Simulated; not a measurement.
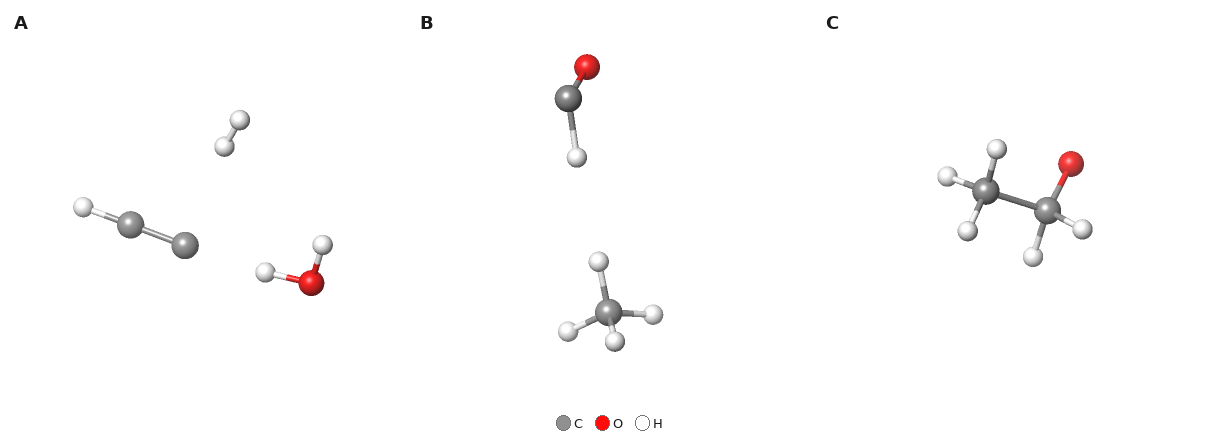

3 stationary structures of one formula. State: charge −1, singlet. Geometries: PBE0-D4/def2-TZVPD. Electronic energies: RHF-CCSD(T) (frozen core)/def2-TZVPPD, without zero-point energy. No frequency run is at hand to confirm each as a minimum. Each is one conformer, not always the lowest.

> Which is lowest in energy, and by how much?

C is lowest (Cs); B lies 128.3 kJ/mol above it, A lies 166.9 kJ/mol above it (Cs).

Cost: 3 timed runs behind this (CCSD(T)/def2-TZVPPD; inputs of 8 atoms) needed 19 to 23 s of wall time each, on 2 threads of Intel Xeon 6975P-C. The hosts were shared with other jobs. The program was a development build.
